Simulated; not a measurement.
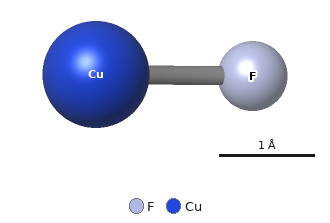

The structure (ball-and-stick view, seen at a tilt). Sticks mark near contacts.

**CuF (charge +1): single-point calculation**

CuF, charge +1, multiplicity 2, computed with UKS PBE0-D4/def2-TZVPP.

The geometry comes from this level: PBE0-D4/def2-TZVPP.

### Input
```yaml
crystal:
  periodic: [false, false, false]
  atoms:
    - { symbol: F, position_ang: [0.0, 0.0, -0.02463088] }
    - { symbol: Cu, position_ang: [0.0, 0.0, 1.73892088] }
magnetization:
  spin_polarized: true
  initial_magnetization: 1
total_charge: 1
basis:
  gaussian: { orbitals: def2-TZVPP }
hamiltonian:
  xc: pbe0
  dispersion: d4
```

Hardware: 2 threads of Intel Xeon @ 2.50GHz (Skylake/Cascade Lake), 189 GiB of memory available, shared host.

Launch command:
```bash
dft run input.yaml --threads 2 --pin off --max-ram 5120MiB --backend cpu --events-out ev --progress --plain --runs-dir out
```

### The program's output
```
Engine: dft, x86_64-unknown-linux-gnu
Functional definition: PBE0
  parameter a = 0.25
  parameter kappa = 0.804
  parameter beta = 0.06672455060314922
  exchange = (1 - a)*pbe_x(kappa = kappa, mu = beta*pi^2/3) + a*exact_x
  correlation = pbe_c(beta = beta)
759 factors; their error is unknown
mean field evaluation 1: about -47319.6435 eV, gradient 1.1e2 eV
mean field evaluation 2: about -46667.8858 eV, gradient 4.3e2 eV
mean field evaluation 4: about -47323.4293 eV, gradient 7.9e1 eV
mean field evaluation 8: about -47338.9720 eV, gradient 1.0e0 eV
mean field evaluation 16: about -47339.0222 eV, gradient 2.1e-3 eV
mean field evaluation 32: about -47339.2155 eV, gradient 5.4e-3 eV
mean field -47339.21547312 eV, -1739.6840809646 hartree, gradient 5.5e-6 eV, S^2 0.754332; 3 other end points of the search recorded, 0 dependent functions left out
reference -47339.21552122 eV, -1739.6840827319 hartree; 19, 18 occupied and 76, 77 virtual orbitals, 759 factors
Total energy: -47339.22478469 eV, -1739.6844231585 hartree
```

### Summary

| quantity | value |
| --- | --- |
| outcome | converged |
| total energy | −47339.2248 eV |
| mean-field energy | −47339.2155 eV |
| ⟨S²⟩ | 0.754 |
| SCF solution under orbital rotations | stable |
| wall time | 18 s (CPU time 33 s) |
| peak memory | 0.28 GiB |
